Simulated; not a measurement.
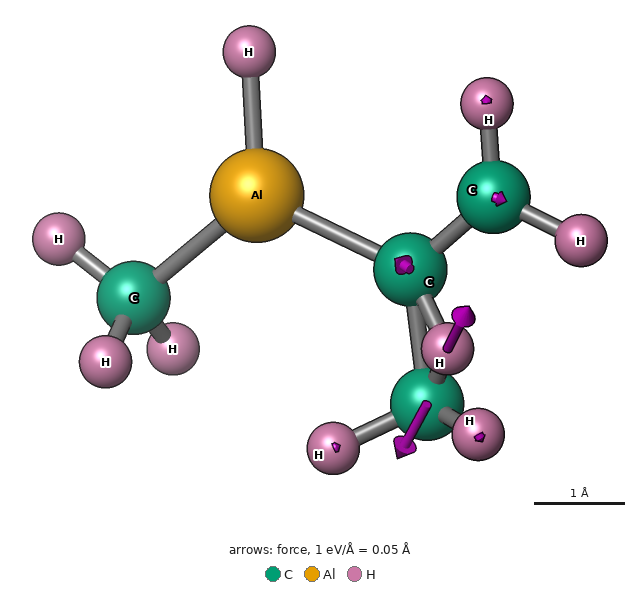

Starting geometry of C$_{4}$H$_{9}$Al with the computed forces as purple arrows. A ball-and-stick model, seen at a tilt.

The run was meant to prepare an end point of a later path (hydrogen shift) calculation, from a guessed geometry; whether the relaxed structure still is that end point isn't judged here.

Theory: UKS LDA/def2-SVP. Settings: collinear spin; force threshold 0.02 eV/Å; at most 50 steps.

Q: Is this structure relaxed? If not, where do the atoms go?

A: It isn't relaxed: the largest force vector, on an H atom, is 18.39 eV/Å. The final displacements have little in common with the starting forces (cosine between the two patterns −0.19). The largest move after the best rigid fit is that of an H atom, 1.53 Å. By element the largest moves are H 1.53 Å, C 0.36 Å, Al 0.13 Å. Some distances before and after: C–H 1.090 → 2.165 Å, C–H 0.865 → 1.114 Å, Al–C 2.028 → 1.948 Å, C–H 1.048 → 1.108 Å. Bonds break: C–H (1.09 → 2.16 Å). Among the angles between lasting bonds that change: C–C–H 44.7° → 111.6°, H–C–H 64.1° → 107.8°, H–C–H 120.5° → 105.2°. After 24 accepted moves (27 points after the start) the energy has fallen by 7.248 eV. The largest force component goes from 18 to 0.011 eV/Å. The line search rejected the trial steps at points 9, 14, 19 of the run, counted from 0. The forces were under the threshold at step 20 (counted from 0), but the run went on from there.

The LDA/def2-SVP relaxation behind this (14 atoms in its input) took 53 s of wall time on 4 threads (processor not recorded). Command: `dft run input.yaml --threads 4 --pin off --max-ram 5120MiB --backend cpu --events-out ev --progress --plain --runs-dir out`. The program was a development build.
